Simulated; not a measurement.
**Be3N2 (P6_3/mmc):Be_i (9-fold void), thermodynamic levels from a 120-atom cell**

Charge states of Be_i (9-fold void) in Be3N2 (P6_3/mmc), set against the band edges. Model: a cell of 120 host atoms with 1 Be put in.

Program: an electronic-structure code. Level of theory: place-levels on PBEsol runs: charge-transition levels and formation energies with image-charge correction and potential alignment at the atomic sites. Results are calculated unless marked as measured.

## Step 1: The starting structure

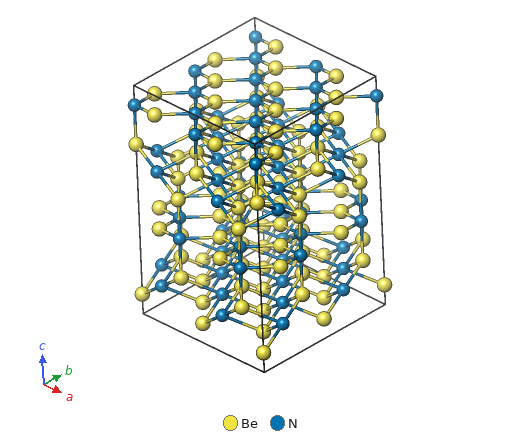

Start, viewed slightly off an axis; beryllium yellow, nitrogen blue. Some periodic images of atoms are drawn too.

The cell holds 121 atoms: 73 Be and 48 N. Cell: a = 9.829 Å, b = 9.829 Å, c = 9.710 Å, α = 90.0°, β = 90.0°, γ = 120.0°. It derives from Be3N2 (space group P6_3/mmc). Nearest the centre at fractional (0.500, 0.833, 0.836): Be121 at 0.00 Å, N118 at 1.84 Å, Be107 at 1.84 Å, Be48 at 1.84 Å, N60 at 1.84 Å, N89 at 1.84 Å, Be76 at 1.84 Å, Be97 at 1.84 Å.

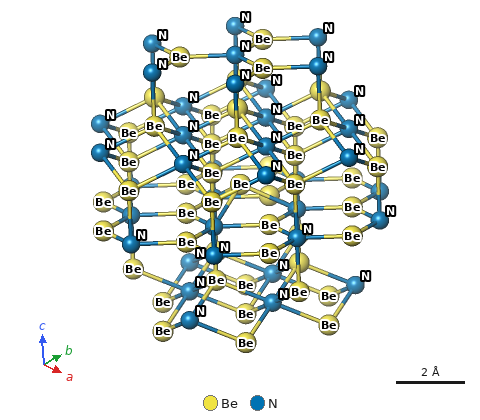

The atoms within 5 Å of the centre.

Screening for the image-charge correction: ε∞ = (4.54, 4.54, 5.47), ε0 = (11.71, 11.71, 32.82), from a response run on this crystal (DFPT, PBEsol) at that run's own cell.

The cell's shortest repeat is 9.7 Å.

## Step 2: What was run first

A transition level is the Fermi level at which two charge states cost the same, so each charge needs its own total energy, at its own relaxed structure.

Random displacements of about 0.05 Å break the site symmetry at the start, so that the relaxation can reach a distorted minimum if there is one. Forces are taken at one point at (¼, ¼, ¼). The cell holds 1 electron more than the neutral one, with a uniform background that keeps it neutral on the whole. The electron count is odd, so at least one spin is unpaired; this run locks the moment at 1 μB.

The sampling was tested on the host first: at the k-points planned (1x1x1 shifted 0.25 0.25 0.25) its energy lies -0.001 eV an atom from the dense-mesh value, under the bound of 0.02 eV set for this test; that bounds the host's error, not the defect's.

One state's input; the others differ in charge, spin, start and seed, and in occupations where the table says so.

Input file qm1_M1.relax/input.yaml:

```yaml
crystal:
  lattice:
    - [8.51188336, 4.91433815, 0.0]
    - [-8.51188336, 4.91433815, 0.0]
    - [0.0, 0.0, 9.71005664]
  atoms:
    - { symbol: Be, position: [0.0, 0.33333333, 0.07824696] }
    - { symbol: Be, position: [0.16666667, 0.16666667, 0.07824696] }
    - { symbol: Be, position: [0.33333333, 0.0, 0.07824696] }
    - { symbol: Be, position: [0.0, 0.16666667, 0.57824696] }
    - { symbol: Be, position: [0.16666667, 0.0, 0.57824696] }
    - { symbol: Be, position: [0.33333333, 0.33333333, 0.57824696] }
    - { symbol: Be, position: [0.0, 0.16666667, 0.92175304] }
    - { symbol: Be, position: [0.16666667, 0.0, 0.92175304] }
    - { symbol: Be, position: [0.33333333, 0.33333333, 0.92175304] }
    - { symbol: Be, position: [0.0, 0.33333333, 0.42175304] }
    - { symbol: Be, position: [0.16666667, 0.16666667, 0.42175304] }
    - { symbol: Be, position: [0.33333333, 0.0, 0.42175304] }
    - { symbol: Be, position: [0.0, 0.0, 0.25] }
    - { symbol: Be, position: [0.16666667, 0.33333333, 0.25] }
    - { symbol: Be, position: [0.33333333, 0.16666667, 0.25] }
    - { symbol: Be, position: [0.0, 0.0, 0.75] }
    - { symbol: Be, position: [0.16666667, 0.33333333, 0.75] }
    - { symbol: Be, position: [0.33333333, 0.16666667, 0.75] }
    - { symbol: "N", position: [0.0, 0.0, 0.0] }
    - { symbol: "N", position: [0.16666667, 0.33333333, 0.0] }
    - { symbol: "N", position: [0.33333333, 0.16666667, 0.0] }
    - { symbol: "N", position: [0.0, 0.0, 0.5] }
    - { symbol: "N", position: [0.16666667, 0.33333333, 0.5] }
    - { symbol: "N", position: [0.33333333, 0.16666667, 0.5] }
    - { symbol: "N", position: [0.0, 0.33333333, 0.25] }
    - { symbol: "N", position: [0.16666667, 0.16666667, 0.25] }
    - { symbol: "N", position: [0.33333333, 0.0, 0.25] }
    - { symbol: "N", position: [0.0, 0.16666667, 0.75] }
    - { symbol: "N", position: [0.16666667, 0.0, 0.75] }
    - { symbol: "N", position: [0.33333333, 0.33333333, 0.75] }
    - { symbol: Be, position: [0.0, 0.83333333, 0.07824696] }
    - { symbol: Be, position: [0.16666667, 0.66666667, 0.07824696] }
    - { symbol: Be, position: [0.33333333, 0.5, 0.07824696] }
    - { symbol: Be, position: [0.0, 0.66666667, 0.57824696] }
    - { symbol: Be, position: [0.16666667, 0.5, 0.57824696] }
    - { symbol: Be, position: [0.33333333, 0.83333333, 0.57824696] }
    - { symbol: Be, position: [0.0, 0.66666667, 0.92175304] }
    - { symbol: Be, position: [0.16666667, 0.5, 0.92175304] }
    - { symbol: Be, position: [0.33333333, 0.83333333, 0.92175304] }
    - { symbol: Be, position: [0.0, 0.83333333, 0.42175304] }
    - { symbol: Be, position: [0.16666667, 0.66666667, 0.42175304] }
    - { symbol: Be, position: [0.33333333, 0.5, 0.42175304] }
    - { symbol: Be, position: [0.0, 0.5, 0.25] }
    - { symbol: Be, position: [0.16666667, 0.83333333, 0.25] }
    - { symbol: Be, position: [0.33333333, 0.66666667, 0.25] }
    - { symbol: Be, position: [0.0, 0.5, 0.75] }
    - { symbol: Be, position: [0.16666667, 0.83333333, 0.75] }
    - { symbol: Be, position: [0.33333333, 0.66666667, 0.75] }
    - { symbol: "N", position: [0.0, 0.5, 0.0] }
    - { symbol: "N", position: [0.16666667, 0.83333333, 0.0] }
    - { symbol: "N", position: [0.33333333, 0.66666667, 0.0] }
    - { symbol: "N", position: [0.0, 0.5, 0.5] }
    - { symbol: "N", position: [0.16666667, 0.83333333, 0.5] }
    - { symbol: "N", position: [0.33333333, 0.66666667, 0.5] }
    - { symbol: "N", position: [0.0, 0.83333333, 0.25] }
    - { symbol: "N", position: [0.16666667, 0.66666667, 0.25] }
    - { symbol: "N", position: [0.33333333, 0.5, 0.25] }
    - { symbol: "N", position: [0.0, 0.66666667, 0.75] }
    - { symbol: "N", position: [0.16666667, 0.5, 0.75] }
    - { symbol: "N", position: [0.33333333, 0.83333333, 0.75] }
    - { symbol: Be, position: [0.5, 0.33333333, 0.07824696] }
    - { symbol: Be, position: [0.66666667, 0.16666667, 0.07824696] }
    - { symbol: Be, position: [0.83333333, 0.0, 0.07824696] }
    - { symbol: Be, position: [0.5, 0.16666667, 0.57824696] }
    - { symbol: Be, position: [0.66666667, 0.0, 0.57824696] }
    - { symbol: Be, position: [0.83333333, 0.33333333, 0.57824696] }
    - { symbol: Be, position: [0.5, 0.16666667, 0.92175304] }
    - { symbol: Be, position: [0.66666667, 0.0, 0.92175304] }
    - { symbol: Be, position: [0.83333333, 0.33333333, 0.92175304] }
    - { symbol: Be, position: [0.5, 0.33333333, 0.42175304] }
    - { symbol: Be, position: [0.66666667, 0.16666667, 0.42175304] }
    - { symbol: Be, position: [0.83333333, 0.0, 0.42175304] }
    - { symbol: Be, position: [0.5, 0.0, 0.25] }
    - { symbol: Be, position: [0.66666667, 0.33333333, 0.25] }
    - { symbol: Be, position: [0.83333333, 0.16666667, 0.25] }
    - { symbol: Be, position: [0.5, 0.0, 0.75] }
    - { symbol: Be, position: [0.66666667, 0.33333333, 0.75] }
    - { symbol: Be, position: [0.83333333, 0.16666667, 0.75] }
    - { symbol: "N", position: [0.5, 0.0, 0.0] }
    - { symbol: "N", position: [0.66666667, 0.33333333, 0.0] }
    - { symbol: "N", position: [0.83333333, 0.16666667, 0.0] }
    - { symbol: "N", position: [0.5, 0.0, 0.5] }
    - { symbol: "N", position: [0.66666667, 0.33333333, 0.5] }
    - { symbol: "N", position: [0.83333333, 0.16666667, 0.5] }
    - { symbol: "N", position: [0.5, 0.33333333, 0.25] }
    - { symbol: "N", position: [0.66666667, 0.16666667, 0.25] }
    - { symbol: "N", position: [0.83333333, 0.0, 0.25] }
    - { symbol: "N", position: [0.5, 0.16666667, 0.75] }
    - { symbol: "N", position: [0.66666667, 0.0, 0.75] }
    - { symbol: "N", position: [0.83333333, 0.33333333, 0.75] }
    - { symbol: Be, position: [0.5, 0.83333333, 0.07824696] }
    - { symbol: Be, position: [0.66666667, 0.66666667, 0.07824696] }
    - { symbol: Be, position: [0.83333333, 0.5, 0.07824696] }
    - { symbol: Be, position: [0.5, 0.66666667, 0.57824696] }
    - { symbol: Be, position: [0.66666667, 0.5, 0.57824696] }
    - { symbol: Be, position: [0.83333333, 0.83333333, 0.57824696] }
    - { symbol: Be, position: [0.5, 0.66666667, 0.92175304] }
    - { symbol: Be, position: [0.66666667, 0.5, 0.92175304] }
    - { symbol: Be, position: [0.83333333, 0.83333333, 0.92175304] }
    - { symbol: Be, position: [0.5, 0.83333333, 0.42175304] }
    - { symbol: Be, position: [0.66666667, 0.66666667, 0.42175304] }
    - { symbol: Be, position: [0.83333333, 0.5, 0.42175304] }
    - { symbol: Be, position: [0.5, 0.5, 0.25] }
    - { symbol: Be, position: [0.66666667, 0.83333333, 0.25] }
    - { symbol: Be, position: [0.83333333, 0.66666667, 0.25] }
    - { symbol: Be, position: [0.5, 0.5, 0.75] }
    - { symbol: Be, position: [0.66666667, 0.83333333, 0.75] }
    - { symbol: Be, position: [0.83333333, 0.66666667, 0.75] }
    - { symbol: "N", position: [0.5, 0.5, 0.0] }
    - { symbol: "N", position: [0.66666667, 0.83333333, 0.0] }
    - { symbol: "N", position: [0.83333333, 0.66666667, 0.0] }
    - { symbol: "N", position: [0.5, 0.5, 0.5] }
    - { symbol: "N", position: [0.66666667, 0.83333333, 0.5] }
    - { symbol: "N", position: [0.83333333, 0.66666667, 0.5] }
    - { symbol: "N", position: [0.5, 0.83333333, 0.25] }
    - { symbol: "N", position: [0.66666667, 0.66666667, 0.25] }
    - { symbol: "N", position: [0.83333333, 0.5, 0.25] }
    - { symbol: "N", position: [0.5, 0.66666667, 0.75] }
    - { symbol: "N", position: [0.66666667, 0.5, 0.75] }
    - { symbol: "N", position: [0.83333333, 0.83333333, 0.75] }
    - { symbol: Be, position: [0.5, 0.833333, 0.835757] }
  host:
    repeats: [2, 2, 1]
    atoms:
      - { symbol: Be, position: [0.0, 0.66666667, 0.07824696] }
      - { symbol: Be, position: [0.33333333, 0.33333333, 0.07824696] }
      # ... 28 more atoms of the perfect host
total_charge: -1
basis:
  ecutwfc: 420
  xc_grid: 2
hamiltonian:
  xc: pbesol
kpoints:
  mp_grid: { grid: [1, 1, 1], shift: [0.25, 0.25, 0.25] }
magnetization:
  spin_polarized: true
  initial_magnetization: 1
  spin_locking: { lock_magnetization: hard }
scf:
  occupations: { method: fixed }
  max_iter: 80
output:
  forces: true
  charged_corrections:
    epsilon: [4.54, 4.54, 5.47]
    static_epsilon: [11.71, 11.71, 32.82]
    defect_position: [0.5, 0.833333, 0.835757]
relax:
  f_tol: 0.02
  max_steps: 80
  random_displacement: { amplitude: 0.05, seed: 5309 }
checkpoint:
  write: "../qm1_M1.relax.run"
  compress: false
  write_wavefunctions: true
  write_every: 100000
```

Started as:

```
> dft run input.yaml --threads 4 --pin off --max-ram 7536MiB --backend cpu --events-out ev --progress --plain --runs-dir out
```

Defect states can disperse in a cell of this size, so the energy is taken again at a 2×2×2 shifted mesh, on the relaxed structure.

The run of this state that the levels use, under PBEsol:

Input file qm1_M1.point/input.yaml:

```yaml
crystal:
  checkpoint: "../qm1_M1.relax.run"
  host: checkpoint
total_charge: -1
basis:
  ecutwfc: 420
  xc_grid: 2
hamiltonian:
  xc: pbesol
kpoints:
  mp_grid: { grid: [2, 2, 2], shift: [0.5, 0.5, 0.5] }
magnetization:
  spin_polarized: true
  initial_magnetization: 1
  spin_locking: { lock_magnetization: hard }
scf:
  occupations: { method: fermi_dirac, width: 0.01 }
  max_iter: 80
output:
  forces: true
  eigenvalues: true
  charged_corrections:
    epsilon: [4.54, 4.54, 5.47]
    static_epsilon: [11.71, 11.71, 32.82]
    defect_position: [0.5, 0.833333, 0.835757]
  eigenstates: { localisation: true }
  populations: true
  efg: {}
checkpoint:
  read: "../qm1_M1.relax.run"
  write: "../qm1_M1.point.run"
  compress: false
  write_wavefunctions: false
  write_every: 100000
```

Relaxations under PBEsol at one point at (¼, ¼, ¼); times on 4 threads of Arm Neoverse V1, shared host:

| charge | moment (μB) | occupations | outcome | steps | largest displacement against the far atoms (Å) | time |
| --- | --- | --- | --- | --- | --- | --- |
| −1 | 1 | fixed | converged | 13 | 0.60 | 5.4 min |
| 0 | 0 | fixed | converged | 15 | 0.60 | 3.1 min |
| +1 | 1 | fixed | converged | 8 | 0.45 | 3.4 min |
| +2 | 0 | fixed | converged | 6 | 0.42 | 79 s |

Single points under PBEsol at a 2×2×2 shifted mesh; times on 4 threads of Arm Neoverse V1, shared host:

| charge | moment (μB) | occupations | outcome | time |
| --- | --- | --- | --- | --- |
| −1 | 1 | fermi-dirac | converged | 4.6 min |
| 0 | 0 | fermi-dirac | converged | 2 min |
| +1 | 1 | fermi-dirac | converged | 4.5 min |
| +2 | 0 | fermi-dirac | converged | 2.1 min |

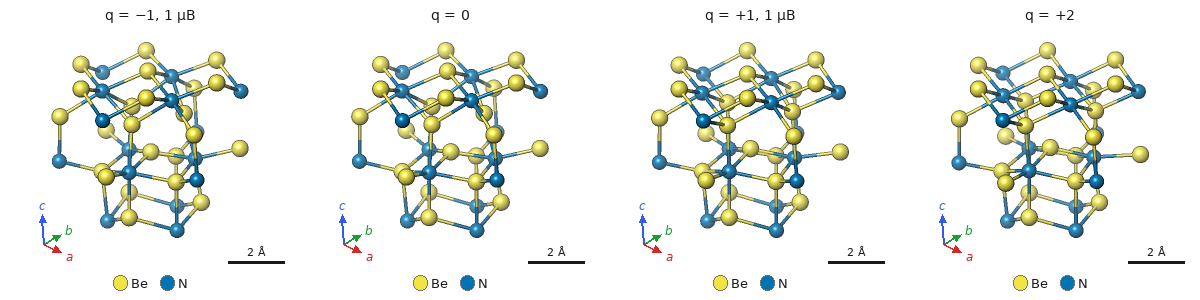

The structures near the centre after relaxation with PBEsol, by charge.

Distances (Å) from Be121 to the nearest atoms after relaxation with PBEsol:

| charge | moment (μB) | 1. | 2. | 3. | 4. | 5. | 6. |
| --- | --- | --- | --- | --- | --- | --- | --- |
| −1 | 1 | N 1.63 | N 1.63 | N 1.63 | Be 1.89 | Be 1.89 | Be 1.89 |
| 0 | 0 | N 1.63 | N 1.63 | N 1.63 | Be 1.89 | Be 1.89 | Be 1.89 |
| +1 | 1 | N 1.63 | N 1.63 | N 1.63 | Be 1.95 | Be 1.95 | Be 1.95 |
| +2 | 0 | N 1.62 | N 1.62 | N 1.62 | Be 1.97 | Be 1.97 | Be 1.97 |

[end of part 1 of 2]

[Logs are printed without paths, hosts, clocks, repeated set-up lines and the standing remarks that a program may print on its own settings, such as how far it seeks lower states.]

[Hosts, paths, dates, database ids (printed as entryN), source tags and the programs' standing remarks are cut or masked in the printed files.]

[Where a table of states has a column of steps, it counts the stored structures, which are thinned; the runs took as many ionic steps or more.]

[A defect's name tells the site on which it was built; relaxed atoms can leave that site.]

[For some hosts the program warned that the k-mesh of the response run may be too coarse for force constants and the static dielectric constant; such warnings are not shown here.]
